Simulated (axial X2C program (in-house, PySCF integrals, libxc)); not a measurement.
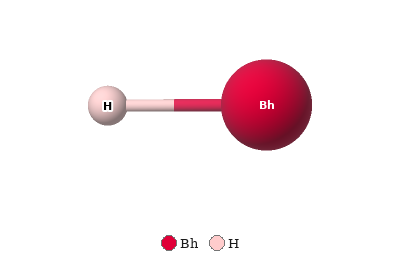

*The molecule at the reference distance of 1.680 Å.*

# Relativistic diatomic calculation for BhH⁺

System: BhH⁺, single determinant with Ω = 5/2.
Method: PBE0, two-component X2C with atomic mean-field Coulomb and Gaunt terms, Bh dyall-cv3z, H dyall-v3z (cores contracted) (axial X2C program (in-house, PySCF integrals, libxc)).

### The program's output
```
two-component X2C + atomic mean field  PBE0
basis functions 238  fitting functions 1036  grid points 5067
iter        total energy     max residual
   1     -41711.606890125     1.59e-05
   2     -41711.606890128     1.13e-05
converged
one-electron -56206.72818151  Coulomb 15170.01406619  exact exchange -160.69279490  xc functional -495.15227829  nuclear repulsion 33.70354855  atomic mean-field constant -52.75125018
```

### The points of the curve

| R (Å) | E (hartree) | dipole (D; origin at the first atom, positive when the second is positive) | highest filled (eV) | lowest empty (eV) |
| --- | --- | --- | --- | --- |
| 1.579 | −41711.603115 | −0.80 | −13.59 | −10.06 |
| 1.630 | −41711.606031 | −0.77 | −13.59 | −10.05 |
| 1.680 | −41711.606890 | −0.74 | −13.59 | −10.04 |
| 1.739 | −41711.605826 | −0.69 | −13.59 | −10.03 |
| 1.798 | −41711.603032 | −0.63 | −13.58 | −10.03 |

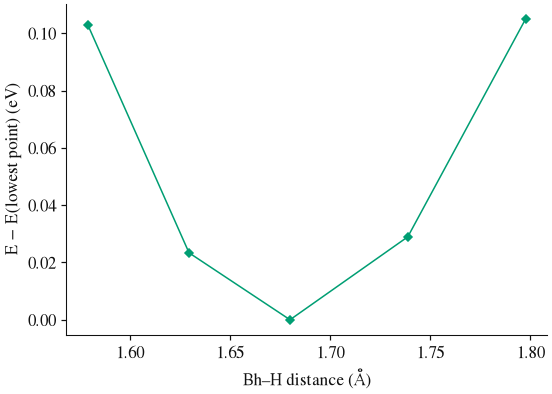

*Energy at 5 bond lengths, for one set of occupations held fixed; the line joins the points.*

A polynomial of degree 3 through 5 points gives rₑ = 1.679 Å, ωₑ = 2188 cm⁻¹ and Bₑ = 5.955 cm⁻¹. The minimum lies 2.61 eV below Bh⁺ + H, each computed as one determinant at the same level.

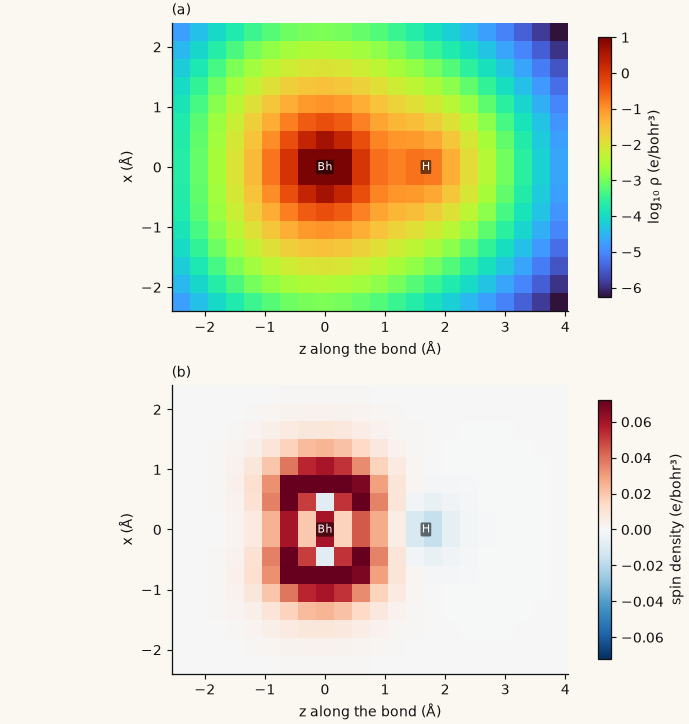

*(a) electron density on a logarithmic scale; (b) spin density, in a plane that holds the axis, at 1.68 Å, on points 0.3 Å apart (one half computed, the other mirrored); the structure near the nuclei is finer than these points.*

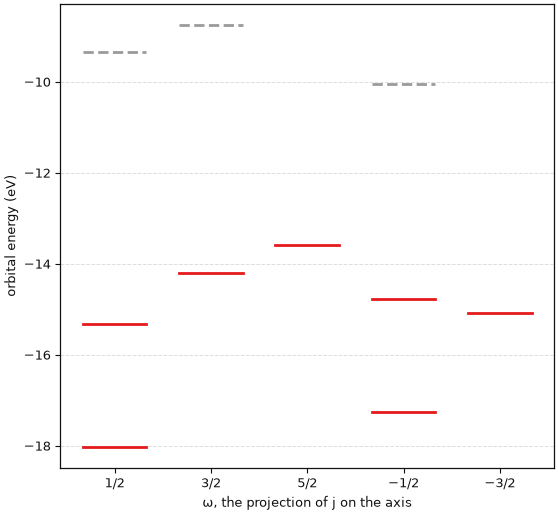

*Orbital energies near the frontier at 1.68 Å, filled (solid) and empty (dashed).*

The highest filled spinor (5/2; 100 % Bh d) lies at −13.59 eV, the lowest empty one (−1/2; 53 % Bh s, 29 % Bh d) at −10.04 eV.

### Input file
```
{"zs": [107, 1], "q": 1, "bas": ["dyall-cv3z", "dyall-v3z"], "levels": ["PBE0", "HF", "BLYP"], "cc": true, "r0": 1.73, "thr": -1.0, "nmax": 90, "npts": 10, "nst": 2, "ntry": 6}
```

The line is the task of a batch: nuclear charges, charge, bases, the levels to run, a first guess of the distance and further settings. This report covers PBE0 with spin-orbit coupling. The log is that of the reference distance 1.68 Å, started from orbitals converged before.

The run was one of a batch that the task file lists, launched with:
```bash
python <driver script> task.json out
```

### Results in brief

- outcome: converged
- bond length rₑ: 1.679 Å
- ωₑ: 2188 cm⁻¹
- energy at the minimum: −41711.60689 hartree
- depth below the fragments: 2.61 eV
- hardware: 1 thread of AMD EPYC (Zen 3), 24 GiB of memory available, shared host
- wall time: 9.6 s
- peak memory: 0.5 GiB

### Remarks

Limits: 5 of the 10 points asked for were kept.
